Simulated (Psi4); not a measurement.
## Excited-state calculation, with input and output: SiO

- system: SiO, SMILES O=[Si]
- method: TDDFT (wB97X)/cc-pVTZ, RKS (Psi4 1.11)

The geometry comes from this level: PBE0-D4/def2-TZVP.

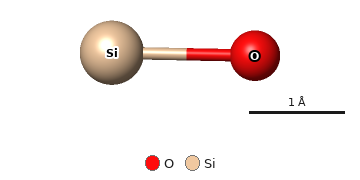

*The structure (ball-and-stick view, seen at a tilt).*

Bond lengths as drawn: O–Si 1.51 Å.

**Input file (calc.py)**
```python
import psi4

psi4.set_memory(1600000000)
psi4.set_num_threads(1)
psi4.core.set_output_file('run.log', False)

molecule = psi4.geometry("""
0 1
O     -0.640700     0.231500    -0.324000
Si     0.640700    -0.231500     0.324000
symmetry c1
""")

options = {'basis': 'cc-pVTZ', 'reference': 'rks', 'puream': True, 'scf_type': 'pk', 'dft_radial_points': 99, 'dft_spherical_points': 590, 'save_jk': True}
psi4.set_options(options)

from psi4.driver.procrouting.response.scf_response import tdscf_excitations
energy_value, wavefunction = psi4.energy("wb97x", molecule=molecule, return_wfn=True)
states = tdscf_excitations(wavefunction, states=8, tda=False)
for k, s in enumerate(states, 1):
    print(f"root {k}: {s['EXCITATION ENERGY'] * 27.211386:.4f} eV  f = {s['OSCILLATOR STRENGTH (LEN)']:.4f}  {s['SYMMETRY']}")
print(f'wb97x energy: {energy_value:.10f} Eh')
for k, v in sorted(psi4.core.scalar_variables().items()):
    print(f'{k:45s} {v:18.10f}')
```

Run as:
```bash
python calc.py
```

**Log**
```
=> Loading Basis Set <=

    Name: CC-PVTZ
    Role: ORBITAL
    Keyword: BASIS

         ---------------------------------------------------------
                                   SCF
                              RKS Reference
                        1 Threads,   1525 MiB Core
         ---------------------------------------------------------

  ==> Geometry <==

    Molecular point group: c1
    Full point group: C_inf_v

    Geometry (in Angstrom), charge = 0, multiplicity = 1:

       Center              X                  Y                   Z               Mass
    ------------   -----------------  -----------------  -----------------  -----------------
         O           -0.000000000000    -0.000000000000    -0.959922532603    15.994914619570
         SI           0.000000000000     0.000000000000     0.548805063751    27.976926534650

  Running in c1 symmetry.

  Rotational constants: A = ************  B =      0.72773  C =      0.72773 [cm^-1]
  Rotational constants: A = ************  B =  21816.65947  C =  21816.65947 [MHz]
  Nuclear repulsion =   39.283332351226669

  Charge       = 0
  Multiplicity = 1
  Electrons    = 22
  Nalpha       = 11
  Nbeta        = 11

  ==> Algorithm <==

  SCF Algorithm Type is PK.
  DIIS enabled.
  MOM disabled.
  Fractional occupation disabled.
  Guess Type is SAD.
  Energy threshold   = 1.00e-06
  Density threshold  = 1.00e-06
  Integral threshold = 1.00e-12

  ==> Primary Basis <==

  Basis Set: CC-PVTZ
    Blend: CC-PVTZ
    Number of shells: 22
    Number of basis functions: 64
    Number of Cartesian functions: 74
    Spherical Harmonics?: true
    Max angular momentum: 3

  ==> DFT Potential <==

   => LibXC <=

    Version 7.1.2

   => Composite Functional: WB97X <=

    wB97X Hyb-GGA Exchange-Correlation Functional

    Deriv               =              1
    GGA                 =           TRUE
    Meta                =          FALSE

    Exchange Hybrid     =           TRUE
    MP2 Hybrid          =          FALSE

   => Exchange-Correlation Functionals <=

    1.0000   wB97X range-separated functional

   => Exact (HF) Exchange <=

    0.8423            HF,LR [omega = 0.3000]
    0.1577               HF

   => LibXC Density Thresholds  <==

    XC_HYB_GGA_XC_WB97X:  1.00E-14

   => Molecular Quadrature <=

    Radial Scheme          =       TREUTLER
    Pruning Scheme         =           NONE
    Nuclear Scheme         =       TREUTLER

    Blocking Scheme        =         OCTREE
    BS radius alpha        =              1
    Pruning alpha          =              1
    Radial Points          =             99
    Spherical Points       =            590
    Total Points           =         110861
    Total Blocks           =            907
    Max Points             =            254
    Max Functions          =             64
    Weights Tolerance      =       1.00E-15

  ==> Integral Setup <==

  Using in-core PK algorithm.
   Calculation information:
      Number of atoms:                   2
      Number of AO shells:              22
      Number of primitives:             86
      Number of atomic orbitals:        74
      Number of basis functions:        64

      Integral cutoff                 1.00e-12
      Number of threads:                 1

  Performing in-core PK
  Using 6492720 doubles for integral storage.
  We computed 32131 shell quartets total.
  Whereas there are 32131 unique shell quartets.

  Computing range-separated integrals for PK
  We computed 32131 wK shell quartets total.
  Whereas there are 32131 wK unique shell quartets.

  ==> DiskJK: Disk-Based J/K Matrices <==

    J tasked:                  Yes
    K tasked:                  Yes
    wK tasked:                 Yes
    Omega:               3.000E-01
    Memory [MiB]:              950
    Schwarz Cutoff:          1E-12

  Cached 100.0% of DFT collocation blocks in 0.190 [GiB].

  Minimum eigenvalue in the overlap matrix is 4.3131674066E-03.
  Reciprocal condition number of the overlap matrix is 1.1428803243E-03.
    Using symmetric orthogonalization.

  ==> Pre-Iterations <==

  SCF Guess: Superposition of Atomic Densities via on-the-fly atomic UHF (no occupation information).

   -------------------------
    Irrep   Nso     Nmo
   -------------------------
     A         64      64
   -------------------------
    Total      64      64
   -------------------------

  ==> Iterations <==

                        Total Energy        Delta E     RMS |[F,P]|

   @RKS iter SAD:  -363.90908873140143   -3.63909e+02   0.00000e+00
   @RKS iter   1:  -364.49960357220436   -5.90515e-01   1.21910e-02 DIIS/ADIIS
   @RKS iter   2:  -363.79700760413976    7.02596e-01   2.30425e-02 DIIS/ADIIS
   @RKS iter   3:  -364.72867554031939   -9.31668e-01   1.07506e-03 DIIS/ADIIS
   @RKS iter   4:  -364.72974353233053   -1.06799e-03   3.69971e-04 DIIS/ADIIS
   @RKS iter   5:  -364.72992343669250   -1.79904e-04   1.00995e-04 DIIS/ADIIS
   @RKS iter   6:  -364.72994173100852   -1.82943e-05   8.57413e-06 DIIS
   @RKS iter   7:  -364.72994204514873   -3.14140e-07   1.96492e-06 DIIS
   @RKS iter   8:  -364.72994205739064   -1.22419e-08   6.13271e-07 DIIS
  Energy and wave function converged.

  ==> Post-Iterations <==

   Electrons on quadrature grid:
      Ntotal   =   22.0000000333 ; deviation = 3.332e-08

    Orbital Energies [Eh]
    ---------------------

    Doubly Occupied:

       1A    -66.173014     2A    -19.178265     3A     -5.417138
       4A     -3.775191     5A     -3.775191     6A     -3.766958
       7A     -1.063870     8A     -0.546011     9A     -0.436498
      10A     -0.436498    11A     -0.409342

    Virtual:

      12A      0.010001    13A      0.010001    14A      0.118256
      15A      0.260268    16A      0.298296    17A      0.298296
      18A      0.331197    19A      0.331197    20A      0.357074
      21A      0.404453    22A      0.404453    23A      0.614226
      24A      0.750178    25A      0.806346    26A      0.806346
      27A      1.052728    28A      1.052729    29A      1.056853
      30A      1.056853    31A      1.063953    32A      1.063953
      33A      1.095048    34A      1.095048    35A      1.168709
      36A      1.269217    37A      1.269217    38A      1.303290
      39A      1.716003    40A      1.794027    41A      1.794027
      42A      1.992980    43A      2.145137    44A      2.145137
      45A      2.332300    46A      2.332300    47A      2.533612
      48A      2.917524    49A      3.904869    50A      3.904869
      51A      4.737333    52A      5.263808    53A      5.263808
      54A      5.302494    55A      5.302497    56A      5.365738
      57A      5.365738    58A      5.498123    59A      6.407177
      60A      6.407179    61A      6.755910    62A      6.755910
      63A      6.924160    64A      8.790158

    Final Occupation by Irrep:
              A
    DOCC [    11 ]
    NA   [    11 ]
    NB   [    11 ]

  @RKS Final Energy:  -364.72994205739064

   => Energetics <=

    Nuclear Repulsion Energy =             39.2833323512266688
    One-Electron Energy =                -583.1657039379144862
    Two-Electron Energy =                 201.1213604915394910
    DFT Exchange-Correlation Energy =     -21.9689309622423536
    Empirical Dispersion Energy =           0.0000000000000000
    VV10 Nonlocal Energy =                  0.0000000000000000
    Total Energy =                       -364.7299420573906445

Computation Completed

Properties will be evaluated at   0.000000,   0.000000,   0.000000 [a0]

Properties computed using the SCF density matrix

 Multipole Moments:

 ------------------------------------------------------------------------------------
     Multipole            Electronic (a.u.)      Nuclear  (a.u.)        Total (a.u.)
 ------------------------------------------------------------------------------------

 L = 1.  Multiply by 2.5417464519 to convert [e a0] to [Debye]
 Dipole X            :          0.0000000            0.0000000            0.0000000
 Dipole Y            :         -0.0000000            0.0000000           -0.0000000
 Dipole Z            :          1.1878953            0.0073522            1.1952476
 Magnitude           :                                                    1.1952476

 ------------------------------------------------------------------------------------

	total time  =          5 seconds =       0.08 minutes

******************************************************************************************
**********                               WARNING                                **********
**********       The names of excited state variables changed between 1.5       **********
**********     and 1.6. For a quick solution, remove the symmetry specifier     **********
**********   from the variable name. For full details, see 'Notes on Psivars'   **********
**********                        in the documentation.                         **********
******************************************************************************************

         ---------------------------------------------------------
                         TDSCF excitation energies
         ---------------------------------------------------------

  ==> Options <==

     Residual threshold  : 1.0000e-04
     Initial guess       : denominators
     Reference           : RHF
     Solver type         : RPA (Hamiltonian)

  ==> Requested Excitations <==

      8 singlet states with A symmetry

  ==> Seeking the lowest 8 singlet states with A symmetry

                        Generalized Hamiltonian Solver

  ==> Options <==

    Max number of iterations        = 60
    Eigenvector tolerance           = 1.0000e-04
    Max number of expansion vectors = 1600

  => Iterations <=
                              Max[D[value]]     Max[|R|]   # vectors
  HamiltonianSolver iter   1:   3.35821e-01  2.80592e-01     32
  HamiltonianSolver iter   2:   1.91600e-02  7.20363e-02     48
  HamiltonianSolver iter   3:   5.50820e-04  1.23519e-02     64
  HamiltonianSolver iter   4:   1.37778e-05  1.82097e-03     80
  HamiltonianSolver iter   5:   2.72851e-07  2.28663e-04     94
  HamiltonianSolver iter   6:   5.59554e-09  4.04023e-05     96      Converged

******************************************************************************************
**********                               WARNING                                **********
**********  Length-gauge rotatory strengths are **NOT** gauge-origin invariant  **********
******************************************************************************************

                                    Excitation Energy         Total Energy        Oscillator Strength             Rotatory Strength
     #   Sym: GS->ES (Trans)        au              eV              au          au (length)    au (velocity)    au (length)    au (velocity)
    ---- -------------------- --------------- --------------- --------------- --------------- --------------- --------------- ---------------
     1        A->A (1 A)       0.20595         5.60416        -364.52399       0.0000          0.0000          0.0000         -0.0000
     2        A->A (1 A)       0.20664         5.62284        -364.52331       0.0749          0.0748          0.0000          0.0000
     3        A->A (1 A)       0.20664         5.62284        -364.52331       0.0749          0.0748         -0.0000         -0.0000
     4        A->A (1 A)       0.21549         5.86387        -364.51445       0.0000          0.0000          0.0000          0.0000
     5        A->A (1 A)       0.21549         5.86387        -364.51445       0.0000          0.0000          0.0000          0.0000
     6        A->A (1 A)       0.28652         7.79648        -364.44343       0.0063          0.0024          0.0000          0.0000
     7        A->A (1 A)       0.33225         9.04093        -364.39769       0.0040          0.0068          0.0000         -0.0000
     8        A->A (1 A)       0.33225         9.04093        -364.39769       0.0040          0.0068         -0.0000          0.0000

Contributing excitations and de-excitations
Only contributions with abs(coeff) > 1.00e-01 will be printed:

Excited State    1 (1 A):   0.20595 au   221.24 nm f = 0.0000
  Sums of squares: Xssq =  1.002174e+00; Yssq =  2.173523e-03; Xssq - Yssq =  1.000000e+00
      9a  ->  12a     0.700346 (49.048%)
     10a  ->  13a     0.700346 (49.048%)

Excited State    2 (1 A):   0.20664 au   220.50 nm f = 0.0749
  Sums of squares: Xssq =  1.007194e+00; Yssq =  7.194165e-03; Xssq - Yssq =  1.000000e+00
      8a  ->  13a     0.148894 ( 2.217%)
     11a  ->  13a    -0.984109 (96.847%)

Excited State    3 (1 A):   0.20664 au   220.50 nm f = 0.0749
  Sums of squares: Xssq =  1.007194e+00; Yssq =  7.194163e-03; Xssq - Yssq =  1.000000e+00
      8a  ->  12a    -0.148894 ( 2.217%)
     11a  ->  12a     0.984109 (96.847%)

Excited State    4 (1 A):   0.21549 au   211.44 nm f = 0.0000
  Sums of squares: Xssq =  1.000470e+00; Yssq =  4.696192e-04; Xssq - Yssq =  1.000000e+00
      9a  ->  13a    -0.703142 (49.441%)
     10a  ->  12a    -0.703142 (49.441%)

Excited State    5 (1 A):   0.21549 au   211.44 nm f = 0.0000
  Sums of squares: Xssq =  1.000470e+00; Yssq =  4.695907e-04; Xssq - Yssq =  1.000000e+00
      9a  ->  12a    -0.703142 (49.441%)
     10a  ->  13a     0.703142 (49.441%)

Excited State    6 (1 A):   0.28652 au   159.03 nm f = 0.0063
  Sums of squares: Xssq =  1.015375e+00; Yssq =  1.537492e-02; Xssq - Yssq =  1.000000e+00
      9a  ->  13a    -0.567651 (32.223%)
     10a  ->  12a     0.567651 (32.223%)
     11a  ->  14a     0.586765 (34.429%)

Excited State    7 (1 A):   0.33225 au   137.14 nm f = 0.0040
  Sums of squares: Xssq =  1.000630e+00; Yssq =  6.295596e-04; Xssq - Yssq =  1.000000e+00
      8a  ->  13a     0.425082 (18.069%)
      9a  ->  14a     0.898190 (80.675%)

Excited State    8 (1 A):   0.33225 au   137.14 nm f = 0.0040
  Sums of squares: Xssq =  1.000630e+00; Yssq =  6.295596e-04; Xssq - Yssq =  1.000000e+00
      8a  ->  12a     0.425080 (18.069%)
     10a  ->  14a    -0.898191 (80.675%)

******************************************************************************************
**********                               WARNING                                **********
**********       The names of excited state variables changed between 1.5       **********
**********     and 1.6. For a quick solution, remove the symmetry specifier     **********
**********   from the variable name. For full details, see 'Notes on Psivars'   **********
**********                        in the documentation.                         **********
******************************************************************************************
```

**Standard output**
```
root 1: 5.6042 eV  f = 0.0000  A
root 2: 5.6228 eV  f = 0.0749  A
root 3: 5.6228 eV  f = 0.0749  A
root 4: 5.8639 eV  f = 0.0000  A
root 5: 5.8639 eV  f = 0.0000  A
root 6: 7.7965 eV  f = 0.0063  A
root 7: 9.0409 eV  f = 0.0040  A
root 8: 9.0409 eV  f = 0.0040  A
wb97x energy: -364.7299420574 Eh
CURRENT ENERGY                                   -364.7299420574
CURRENT REFERENCE ENERGY                         -364.7299420574
DD SOLVATION ENERGY                                 0.0000000000
DFT FUNCTIONAL TOTAL ENERGY                      -364.7299420574
DFT TOTAL ENERGY                                 -364.7299420574
DFT VV10 ENERGY                                     0.0000000000
DFT XC ENERGY                                     -21.9689309622
GRID ELECTRONS ALPHA                               11.0000000167
GRID ELECTRONS BETA                                11.0000000167
GRID ELECTRONS TOTAL                               22.0000000333
NUCLEAR REPULSION ENERGY                           39.2833323512
ONE-ELECTRON ENERGY                              -583.1657039379
PCM POLARIZATION ENERGY                             0.0000000000
PE ENERGY                                           0.0000000000
SCF ITERATION ENERGY                             -364.7299420574
SCF ITERATIONS                                      8.0000000000
SCF TOTAL ENERGY                                 -364.7299420574
TWO-ELECTRON ENERGY                               201.1213604915
XC GRID RADIAL POINTS                              99.0000000000
XC GRID SPHERICAL POINTS                          590.0000000000
XC GRID TOTAL POINTS                           110861.0000000000
```

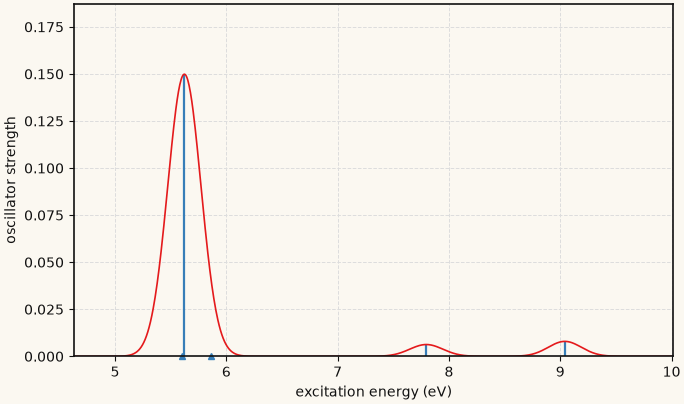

*Computed excitations as sticks (degenerate states added up, dark ones marked on the axis), with a Gaussian envelope of 0.35 eV full width at half maximum, scaled to the tallest.*

Of the 8 states the lowest lies at 5.60 eV (f = 0.000); the strongest line is at 5.62 eV, or 221 nm (f = 0.150, summed over 2 states that lie within 0.004 eV).

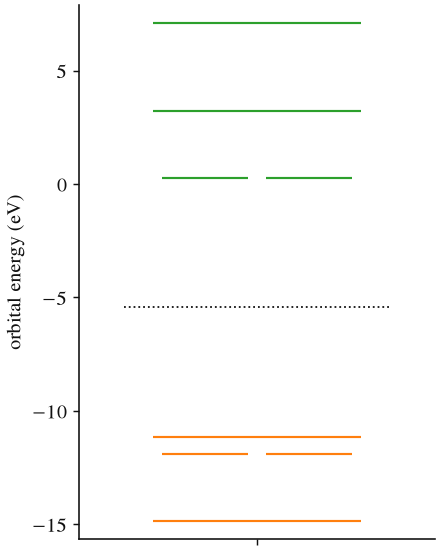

*Orbital energies near the frontier; the dotted line parts filled from empty levels, and levels within 0.02 eV of each other stand side by side.*

Highest filled −11.14 eV, lowest empty 0.27 eV, 11.41 eV apart.

**Key numbers**

```tsv
quantity	value
outcome	converged
total energy	−364.729942 hartree
basis functions	64
HOMO	−11.14 eV
LUMO	0.27 eV
dipole moment	3.04 D
lowest excitation	5.60 eV
hardware	1 thread of Intel Xeon (Sapphire Rapids), 16 GiB of memory available, shared host
wall time	21 s
peak memory	0.65 GiB
```
